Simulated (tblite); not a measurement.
Frequency calculation of C4H7F3O2Si

The run: frequency calculation of C4H7F3O2Si. Method and program: GFN2-xTB harmonic vibrations, gas phase (tblite 0.8.0).

It belongs to a series of runs on one base structure; here: H on C replaced by OSiH3.

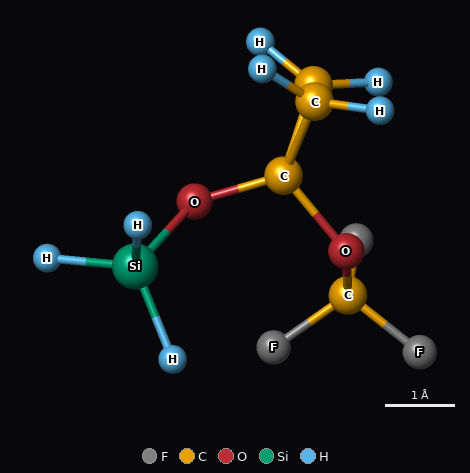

Fig. 1: The input geometry (ball-and-stick view, seen at a tilt). Bond lengths as drawn: C–C 1.49 to 1.51 Å, C–F 1.33 to 1.34 Å, C–H 1.08 Å, C–O 1.32 to 1.43 Å, H–Si 1.45 to 1.47 Å and O–Si 1.65 Å.

**Results in brief**

- outcome: converged
- total energy: −986.7512 eV
- zero-point energy: 66.7410 kcal/mol
- hardware: 1 CPU thread, shared host
- wall time: 0.67 s
- peak memory: 0.18 GiB

**Input file**
```
{"job": {"kind": "ir", "xc": "GFN2-xTB", "basis": "xTB"}, "charge": 0, "multiplicity": 1}
F      1.370445    -1.939940    -0.906397
C      1.899047    -0.871022    -0.292802
F      2.994607    -1.303156     0.329901
F      2.312106    -0.060183    -1.279916
O      1.103293    -0.291514     0.587297
C     -0.005720     0.441002     0.052070
O     -0.899672    -0.341282    -0.587655
Si    -1.849459    -1.535062     0.029321
C     -0.432103     1.591800     0.902640
C      0.248093     1.833838    -0.423206
H     -2.678455    -0.979314     1.102432
H     -2.573521    -1.834243    -1.193357
H     -1.045686    -2.631737     0.559329
H      0.129737     1.776121     1.803187
H     -1.491376     1.778278     0.976000
H     -0.351040     2.179080    -1.250639
H      1.262707     2.199364    -0.418114
```

The first line tells a small driver script what to run in tblite; the rest is the geometry in Å.

Run as:
```bash
OMP_NUM_THREADS=1 python <driver script> task.json out
```

**Log**
```
mode    cm-1     km/mol
  1      18.9      0.06
  2      73.0      1.68
  3      87.5      0.30
  4     121.4      1.00
  5     136.7      0.69
  6     151.7      0.56
  7     274.5      3.11
  8     294.6      2.21
  9     332.3      0.93
 10     389.0      7.79
 11     453.6      9.74
 12     500.7      2.51
 13     507.1     32.87
 14     582.0     43.30
 15     608.7     65.11
 16     617.5     32.04
 17     646.0     17.12
 18     715.7     87.48
 19     731.4    197.11
 20     784.6      0.28
 21     790.6    242.55
 22     820.1    112.83
 23     828.2    193.96
 24     894.1     25.84
 25     911.1     27.79
 26     956.3     95.45
 27     996.1      7.84
 28    1033.4    261.74
 29    1047.8    117.32
 30    1062.6     31.95
 31    1096.0     45.62
 32    1110.3    411.80
 33    1135.6      0.29
 34    1162.9    484.79
 35    1233.0    355.16
 36    1372.1    118.91
 37    1398.5      4.16
 38    1468.4    108.34
 39    2235.0    300.45
 40    2296.1    203.07
 41    2362.6    220.40
 42    3099.0      1.66
 43    3103.0      9.02
 44    3114.5      0.50
 45    3131.6     12.80
```

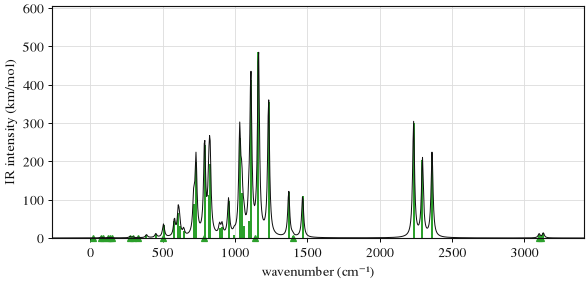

Fig. 2: Harmonic infrared spectrum, unscaled: sticks (degenerate modes added up, dark ones marked on the axis) with a Lorentzian envelope of 16 cm⁻¹ full width, scaled to the tallest stick. 45 modes from 19 to 3132 cm⁻¹, none imaginary. The strongest line is at 1163 cm⁻¹ (485 km/mol).

Hardware used: one thread of Arm Neoverse V1. The machine was shared with other jobs.
